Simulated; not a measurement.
## Single-point calculation, with input and output: ZrB

The run: single-point calculation of ZrB (Fm-3m, 2 atoms in the cell). Method and program: DFT, PBE, plane waves, PAW, spin-polarised.

The structure was built on a prototype by a generator; it need not be a known phase.

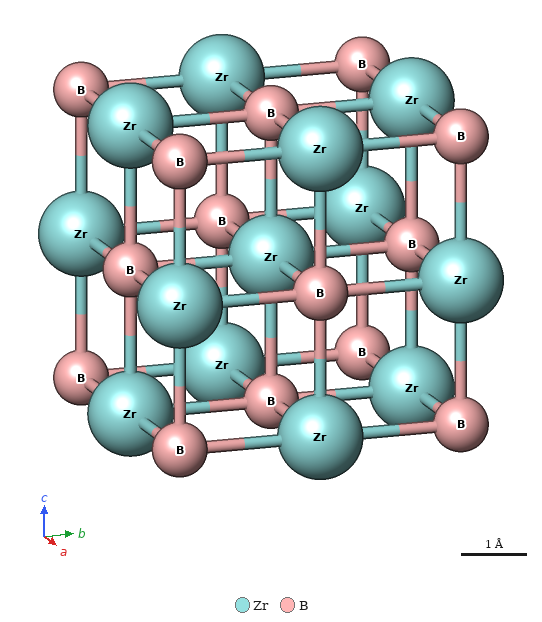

*The input geometry (ball-and-stick view of the cell 4 times as large as that of the calculation, set on its symmetry axes, seen slightly off an axis). An atom can appear more than once, as a periodic image.*

Near neighbours in the periodic cell (some may lie outside the picture): Zr has 6 B at 2.33 Å; B has 6 Zr at 2.33 Å.

## Input file
```yaml
crystal:
  lattice:
    - [0.0, 2.3250013489, 2.3250013489]
    - [2.3250013489, 0.0, 2.3250013489]
    - [2.3250013489, 2.3250013489, 0.0]
  atoms:
    - { symbol: Zr, position: [0.5, 0.5, 0.5], spin: 0.2 }
    - { symbol: B, position: [0.0, 0.0, 0.0], spin: 0.2 }
basis:
  ecutwfc: 420
  ecutrho_ratio: 4
kpoints:
  mp_grid: { grid: [8, 8, 8] }
hamiltonian:
  xc: pbe
scf:
  occupations: { method: tetrahedron }
output:
  forces: true
  stress: true
  write_density: true
  write_potential: true
  elf: true
  volumetric_format: npy
accuracy: low
magnetization:
  spin_polarized: true
```

Run on 4 threads of Arm Neoverse V2, 24 GiB of memory available, shared host.

Launched with:
```bash
dft run input.yaml --threads 4 --pin off --max-ram 8192MiB --backend cpu --events-out ev --progress --plain --runs-dir out
```

## Log
```
Warning: output.forces, output.stress, relax.cell or npt_langevin: where a Kohn–Sham band that disperses or a degenerate level is filled in part under the method tetrahedron, the forces or the stress that this run publishes need not agree with its energy (scf.occupations.method in the input reference, under Limitations); prefer a smearing scheme for the forces or the stress
Engine: dft, aarch64-unknown-linux-gnu
Pseudopotentials: kind: paw
Pseudopotential: Zr, paw, valence charge 12, recommended cutoff 420 eV (normal), Zr.paw
Pseudopotential: B, paw, valence charge 3, recommended cutoff 420 eV (normal), B.paw
Functional definition: PBE
  parameter kappa = 0.804
  parameter beta = 0.06672455060314922
  exchange = pbe_x(kappa = kappa, mu = beta*pi^2/3)
  correlation = pbe_c(beta = beta)
Crystal: 2 atoms, lattice volume = 25.136 Å³
Basis set: ecut = 420 eV, 531 PW (Γ), exchange–correlation on 48×48×48 points (8 copies of the dense FFT grid, shifted against one another)
Bands: 12, of which v1, the nominal top of the filled ones, is band 8 counted from 1 (7 counted from 0)
Symmetry: 48 space group operations
Space group: Fm-3m (ITA 225), of the structure as read, at distance tolerance 2.9e-5 Å
Magnetic group: BNS 225.116 (UNI 1618), of the structure as read, at distance tolerance 2.9e-5 Å
k-points: 29 of 512
Non-local potential: Zr, projectors of the file, l = 0: 3, l = 1: 2, l = 2: 2, l = 3: 2
Non-local potential: B, projectors of the file, l = 0: 2, l = 1: 2, l = 2: 1
PAW form: soft (Blöchl's): semilocal exchange-correlation on the pseudo side does not see the compensation charge
PAW one-centre angular grid: Zr, 590 points (default); XC on 64 Gauss nodes
PAW one-centre angular grid: B, 110 points (default); XC on 64 Gauss nodes
Initial density: superposition of atomic densities (chi_scale 0.1, normalization cell)
Starting moments: Σ|m| = 0.4 μB on 2 of 2 sites
Initial wavefunctions: pseudopotential atomic-orbital guess
Functional: x = pbe(κ = 0.804, μ = 0.2195149727645171), c = pbe(β = 0.06672455060314922)
SCF iter   1: F=—  HF=-4340.894309 eV  |F-HF|=—  |Δ(HF+E_count)|=         —  Δρ=4.24e-2 (↑4.24e-2 ↓3.97e-2)  dr2=2.51e0  dr2_m=1.50e-2  M=0.119 μB ∫|m|=0.119 μB  β_m=0.30  ethr=3.10e-3  ⟨swp⟩=5.5  Hψ=3548  notcnv=0
preconditioner: auto → none  [metal: no gap  n_scr=8 (ndim 8)  ℏωp=26.7 eV  f_vac=0.000  sad-step TF]
SCF iter   2: F=—  HF=-4340.415278 eV  |F-HF|=—  |Δ(HF+E_count)|=   4.79e-1  Δρ=2.68e-2 (↑2.68e-2 ↓2.57e-2)  dr2=9.93e-1  dr2_m=8.42e-3  M=0.093 μB ∫|m|=0.093 μB  β_m=0.30  ethr=3.10e-3  ⟨swp⟩=2.0  Hψ=1386  notcnv=0  defer=11
SCF iter   3: F=—  HF=-4340.108513 eV  |F-HF|=—  |Δ(HF+E_count)|=   3.07e-1  Δρ=6.55e-3 (↑6.18e-3 ↓6.55e-3)  dr2=8.73e-3  dr2_m=4.94e-3  M=0.072 μB ∫|m|=0.072 μB  β_m=0.30  ethr=3.10e-3  ⟨swp⟩=2.1  Hψ=1146  notcnv=0  defer=11
SCF iter   4: F=—  HF=-4340.112939 eV  |F-HF|=—  |Δ(HF+E_count)|=   4.43e-3  Δρ=4.37e-3 (↑3.87e-3 ↓4.37e-3)  dr2=1.94e-3  dr2_m=2.90e-3  M=0.057 μB ∫|m|=0.057 μB  β_m=0.30  ethr=5.82e-5  ⟨swp⟩=2.2  Hψ=1346  notcnv=0  defer=11
SCF iter   5: F=—  HF=-4340.114810 eV  |F-HF|=—  |Δ(HF+E_count)|=   1.87e-3  Δρ=2.80e-3 (↑2.66e-3 ↓2.80e-3)  dr2=1.96e-5  dr2_m=1.71e-3  M=0.046 μB ∫|m|=0.046 μB  β_m=0.30  ethr=1.29e-5  ⟨swp⟩=2.4  Hψ=1115  notcnv=0  defer=11
SCF iter   6: F=—  HF=-4340.115542 eV  |F-HF|=—  |Δ(HF+E_count)|=   7.33e-4  Δρ=2.14e-3 (↑2.08e-3 ↓2.14e-3)  dr2=4.26e-6  dr2_m=1.02e-3  M=0.037 μB ∫|m|=0.037 μB  β_m=0.30  ethr=1.30e-7  ⟨swp⟩=2.2  Hψ=1380  notcnv=0  defer=11
SCF iter   7: F=—  HF=-4340.115996 eV  |F-HF|=—  |Δ(HF+E_count)|=   4.54e-4  Δρ=1.65e-3 (↑1.65e-3 ↓1.63e-3)  dr2=4.58e-7  dr2_m=6.21e-4  M=0.030 μB ∫|m|=0.030 μB  β_m=0.30  ethr=2.84e-8  ⟨swp⟩=2.6  Hψ=1344  notcnv=0  defer=11
Mixer restart at iter 7: flushing history
spin-set hold released at iteration 7 (site moments contracting): the magnetisation degrees of freedom join the quasi-Newton model from the next iteration; the mixer history was flushed
SCF iter   8: F=—  HF=-4340.116289 eV  |F-HF|=—  |Δ(HF+E_count)|=   2.92e-4  Δρ=1.29e-3 (↑1.29e-3 ↓1.28e-3)  dr2=1.33e-7  dr2_m=3.81e-4  M=0.024 μB ∫|m|=0.024 μB  β_m=0.62  ethr=3.05e-9  ⟨swp⟩=3.2  Hψ=1718  notcnv=0  defer=11
SCF iter   9: F=—  HF=-4340.116801 eV  |F-HF|=—  |Δ(HF+E_count)|=   5.12e-4  Δρ=1.91e-4 (↑1.91e-4 ↓1.84e-4)  dr2=3.12e-8  dr2_m=8.07e-6  M=0.004 μB ∫|m|=0.004 μB  β_m=0.82  ethr=8.86e-10  ⟨swp⟩=4.6  Hψ=2238  notcnv=0  defer=12
SCF iter  10: F=—  HF=-4340.116820 eV  |F-HF|=—  |Δ(HF+E_count)|=   1.87e-5  Δρ=4.68e-5 (↑2.44e-5 ↓4.68e-5)  dr2=2.26e-7  dr2_m=2.87e-7  M=0.000 μB ∫|m|=0.001 μB  β_m=0.91  ethr=2.08e-10  ⟨swp⟩=9.1  Hψ=3964  notcnv=0
SCF iter  11: F=—  HF=-4340.116814 eV  |F-HF|=—  |Δ(HF+E_count)|=   5.88e-6  Δρ=2.47e-5 (↑2.47e-5 ↓1.56e-5)  dr2=6.22e-7  dr2_m=7.54e-9  M=0.000 μB ∫|m|=0.000 μB  β_m=0.67  ethr=2.08e-10  ⟨swp⟩=3.8  Hψ=1839  notcnv=0  defer=13
iter 12 did not close the SCF: its close was put off for a magnetic moment that had not settled (scf_convergence_deferred on its scf_iter line)
SCF iter  12: F=-4340.116818 eV  HF=-4340.116818 eV  |F-HF|=9.71e-9  |Δ(HF+E_count)|=   3.92e-6  Δρ=4.60e-6 (↑4.20e-6 ↓4.60e-6)  dr2=4.06e-10  dr2_m=4.42e-9  M=-0.000 μB ∫|m|=0.000 μB  β_m=0.84  ethr=2.08e-10  ⟨swp⟩=5.3  Hψ=4081  notcnv=0
iter 13 did not close the SCF: its close was put off for a magnetic moment that had not settled (scf_convergence_deferred on its scf_iter line)
SCF iter  13: F=-4340.116818 eV  HF=-4340.116818 eV  |F-HF|=3.37e-11  |Δ(HF+E_count)|=   6.84e-8  Δρ=6.54e-7 (↑4.43e-7 ↓6.54e-7)  dr2=9.34e-11  dr2_m=4.86e-11  M=-0.000 μB ∫|m|=0.000 μB  β_m=0.78  ethr=2.71e-12  ⟨swp⟩=4.1  Hψ=3786  notcnv=0
SCF iter  14: F=-4340.116818 eV  HF=-4340.116818 eV  |F-HF|=9.09e-13  |Δ(HF+E_count)|=   1.39e-8  Δρ=6.55e-8 (↑6.55e-8 ↓6.52e-8)  dr2=8.98e-15  dr2_m=9.81e-13  M=-0.000 μB ∫|m|=0.000 μB  ethr=1.00e-12  ⟨swp⟩=3.6  Hψ=3131  notcnv=0
SCF 1 converged in 14 iterations: F = -4340.116818 eV  dr2 = 8.98e-15
  greatest PAW one-centre occupation: 0.996 electrons in one spin orbital (limit 2), on the Zr atom at site 0 (counted from 0), in its partial waves of l = 0
```

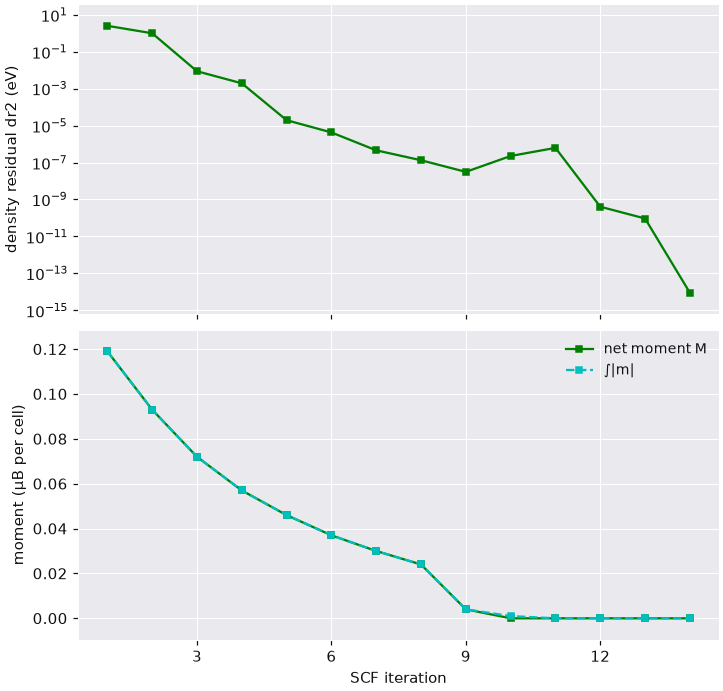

*Convergence of the self-consistent field: density residual dr2 and magnetic moment against the SCF iteration.*

The residual falls unevenly and jumps up by a factor of two or more 2 times on the way down. The net moment goes from 0.1 to 0.0 μB per cell, and ∫|m| falls to zero.

```
WARN: the starting moments were not kept: the SCF closed with an absolute magnetisation of 1.0e-6 μB, where they sum to 0.4 μB in size (2 sites). That is at most 0.1 of that sum. Measured as dr2_m measures the in/out step, that magnetisation stands 1.6e-13 eV from none, at or under the dr2_threshold of 1.0e-7 eV: it is no larger than a step whose dr2_m would equal this threshold. The system may hold no moment; this SCF shows only that its start led to no more than that. To try another start: raise the starting moments (crystal.atoms[].spin, magnetization.per_species, magnetization.initial_magnetization, or on a non-collinear deck that types none of these the spinor_matrix: blocks that start its atoms; where the total moment is fixed, keep their sum and leave initial_magnetization as it is; typed ones take the place of any that the run laid by itself, positive ones on a crystal's lanthanoids without a Hubbard term where scf.initial_density.shell_occupations: [] is typed) or, if the notice of its spin-set hold's release reads "site moments contracting" or "site moments show no strong build", lengthen the hold (scf.mixing.spin_hold: { on: { confirm: 4 } }). Each may lead to a state that holds a moment. A second SCF, from the converged charge density, with the starting moments and any scf.initial_density.shell_occupations laid on it anew, would have followed, and was not run: the deck does not ask for one (magnetization.retry_lost_moments is false, the default). To let it run, set magnetization.retry_lost_moments: true and run the deck again, where that key's refused combinations let it; where memory then withholds it, that run's warning says so.
this state was not tested for a lower state beside it, because cold or Methfessel-Paxton smearing, or corrected tetrahedra, fill the levels in a way that the test cannot read (fill_not_monotonic; see scf.lower_state_search)
SCF converged after 14 iterations
Magnetization: -0.0000 μB (7.5000 up, 7.5000 down)
Absolute magnetization: 0.0000 μB (∫|ρ↑−ρ↓|, with the PAW one-centre terms)
Spin contamination: 0.0000 ħ² per cell (⟨S²⟩ above its minimum at these occupations)
Per-site moments (μB) at R_I (Å): [(-2.1997357333503276e-7, 0.9590630564212499), (-3.0224382608641445e-7, 0.9590630564212499)]
Free energy (F): -4340.116818 eV
Harris-Foulkes:  -4340.116818 eV  (|F-HF|=9.09e-13)
Internal energy: -4340.116549 eV  (E = F + TS)
E sigma→0 (E₀):  -4340.116818 eV
Entropy (-TS):   -0.000268 eV (-0.134 meV/atom)
Fermi energy:    14.544513 eV
--- Per-component energies (eV) ---
  E_band       = -41.898440
  E_kinetic    = 388.653634
  E_local      = -561.361092  (includes V_loc(G=0)·N_el)
  E_nonlocal   = 92.654247
  E_hartree    = 177.359641
  E_xc         = -196.893157
  E_vxc        = -233.215037  (∫ρ·V_xc dr)
  E_paw        = -3032.904018  (= ΣΔE_a)
  E_vpaw       = -83.349496  (= ΣTr[D̂ρ^β])
  E_aug_tail   = 0.000018  (compensation charges beyond the density's cutoff)
  E_ewald      = -1207.625823
  E_smearing   = -0.000268  (= −TS)
  E_closure    = -0.000000  (closes the sum)
  Σ components = -4340.116818   (vs F -4340.116818, Δ=0.00e0)
--- Forces (eV/Å), atoms counted from 1 ---
  atom   1  Zr     0.00000000    -0.00000000    -0.00000000
  atom   2  B     -0.00000000     0.00000000    -0.00000000
  max |Σ_I F_I| component: 3.23e-29 eV/Å
--- Stress (GPa, compression-positive) ---
       34.704811       0.000000      -0.000000
        0.000000      34.704811       0.000000
       -0.000000       0.000000      34.704811
  P = ⅓ Tr σ = 34.7048 GPa (347.048 kbar)
--- Band table (eV; the first three rows and the last of 58) ---
  k-point 0 ↑: bands = ["-32.2015", "-9.9484", "-9.9484", "-9.9484", "6.2310", "16.4846", "16.4846", "16.4846", "18.2618", "18.2618", "18.3716", "18.3716"]
  k-point 1 ↑: bands = ["-32.1841", "-10.0986", "-9.9623", "-9.9623", "6.6516", "15.3923", "15.8937", "15.8937", "17.1970", "17.1970", "18.8715", "20.8626"]
  k-point 2 ↑: bands = ["-32.1416", "-10.4454", "-9.9956", "-9.9956", "7.7554", "13.6857", "14.4210", "14.4210", "18.1438", "18.1438", "19.4722", "23.7315"]
  k-point 28 ↓: bands = ["-32.0401", "-10.5494", "-10.5494", "-10.2923", "9.0565", "13.5898", "13.5898", "13.5904", "19.7582", "19.7582", "21.5083", "22.9132"]
```

## File rho_z.tsv
```
# z_ang	rho[e/angstrom^3]	rho_spin[e/angstrom^3]
# format = dft-planar-average/11
# lattice	0.000000000	2.325001349	2.325001349
# lattice	2.325001349	0.000000000	2.325001349
# lattice	2.325001349	2.325001349	0.000000000
# sites	2
# site	40	2.325001349	2.325001349	2.325001349
# site	5	0.000000000	0.000000000	0.000000000
0.000000	3.466048e-1	-6.659439e-8
0.137002	3.491385e-1	-6.832345e-8
0.274004	3.564507e-1	-7.343822e-8
0.411006	3.699297e-1	-8.179304e-8
0.548008	3.960667e-1	-9.325156e-8
0.685010	4.453842e-1	-1.068617e-7
0.822012	5.254957e-1	-1.193847e-7
0.959014	6.324722e-1	-1.256963e-7
1.096016	7.476791e-1	-1.212171e-7
1.233018	8.455256e-1	-1.042962e-7
1.370020	9.087538e-1	-7.862484e-8
1.507022	9.380433e-1	-5.450266e-8
1.644024	9.454903e-1	-4.451947e-8
1.781026	9.380433e-1	-5.450266e-8
1.918028	9.087538e-1	-7.862484e-8
2.055030	8.455256e-1	-1.042962e-7
2.192032	7.476791e-1	-1.212171e-7
2.329034	6.324722e-1	-1.256963e-7
2.466036	5.254957e-1	-1.193847e-7
2.603038	4.453842e-1	-1.068617e-7
2.740040	3.960667e-1	-9.325156e-8
2.877042	3.699297e-1	-8.179304e-8
3.014044	3.564507e-1	-7.343822e-8
3.151046	3.491385e-1	-6.832345e-8
```

## File v_z.tsv
```
# z_ang	v_es[eV]	v_tot_up[eV]	v_tot_dn[eV]
# format = dft-planar-average/11
# xc	pbe
# density_cutoff_ev	1680
# datasets	Zr=:simpson_from_first_knot:soft	B=:simpson_from_first_knot:soft
# lattice	0.000000000	2.325001349	2.325001349
# lattice	2.325001349	0.000000000	2.325001349
# lattice	2.325001349	2.325001349	0.000000000
# sites	2
# site	40	2.325001349	2.325001349	2.325001349
# site	5	0.000000000	0.000000000	0.000000000
0.000000	8.038127e0	-3.351436e0	-3.351437e0
0.137002	8.175233e0	-3.174152e0	-3.174154e0
0.274004	8.542614e0	-2.744404e0	-2.744405e0
0.411006	8.989801e0	-2.320103e0	-2.320104e0
0.548008	9.244062e0	-2.226859e0	-2.226860e0
0.685010	8.927055e0	-2.823708e0	-2.823709e0
0.822012	7.798892e0	-4.301415e0	-4.301417e0
0.959014	5.990930e0	-6.478583e0	-6.478584e0
1.096016	3.905331e0	-8.907848e0	-8.907850e0
1.233018	1.947234e0	-1.114516e1	-1.114517e1
1.370020	3.612941e-1	-1.292107e1	-1.292107e1
1.507022	-6.756003e-1	-1.405853e1	-1.405853e1
1.644024	-1.035814e0	-1.444846e1	-1.444846e1
1.781026	-6.756003e-1	-1.405853e1	-1.405853e1
1.918028	3.612941e-1	-1.292107e1	-1.292107e1
2.055030	1.947234e0	-1.114516e1	-1.114517e1
2.192032	3.905331e0	-8.907848e0	-8.907850e0
2.329034	5.990930e0	-6.478583e0	-6.478584e0
2.466036	7.798892e0	-4.301415e0	-4.301417e0
2.603038	8.927055e0	-2.823708e0	-2.823709e0
2.740040	9.244062e0	-2.226859e0	-2.226860e0
2.877042	8.989801e0	-2.320103e0	-2.320104e0
3.014044	8.542614e0	-2.744404e0	-2.744405e0
3.151046	8.175233e0	-3.174152e0	-3.174154e0
```

## Results in brief

| quantity | value |
| --- | --- |
| outcome | converged |
| space group (tolerance 0.01 Å) | Fm-3m (225) |
| electrons treated | 15 |
| free energy | −4340.1168 eV |
| Fermi energy | 14.545 eV |
| net moment of the cell | 0.00 μB |
| integrated absolute moment | 0.00 μB |
| pressure | 34.70 GPa |
| largest force (length of the vector) | under 0.001 eV/Å |
| wall time | 0.81 s (CPU time 2.4 s) |
| peak memory | 0.28 GiB |

## Remarks

Settings chosen away from the usual ones: accuracy = "low", magnetization = {"spin_polarized": true}, scf.occupations.width = null, scf.occupations.method = "tetrahedron". These settings are looser than, or depart from, a standard set-up, so the numbers are not reference values for this system. Warnings of the run: some starting moments were not kept; the state was not tested for a lower one; forces and stress from tetrahedron occupations may miss the slope of the energy. The input asks for low accuracy.
